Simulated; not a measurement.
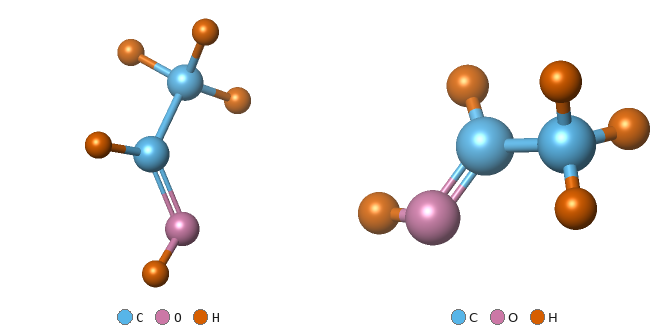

Source: calculation with the program.

Both panels show the same species.

Charge +1, singlet.

Question: Which formula does it have?

Answer: C₂H₅O⁺, 8 atoms: 2 carbon, 5 hydrogen and 1 oxygen.

Question: Count the bonded pairs by element.

Answer: 4 C–H, 1 C–C, 1 C–O, 1 O–H.

Timing: the PBE0-D4/def2-TZVP relaxation behind this (8 atoms in its input) needed 13 s of wall time on 2 threads of Arm Neoverse V2. The host was shared with other jobs. The program was a development build.
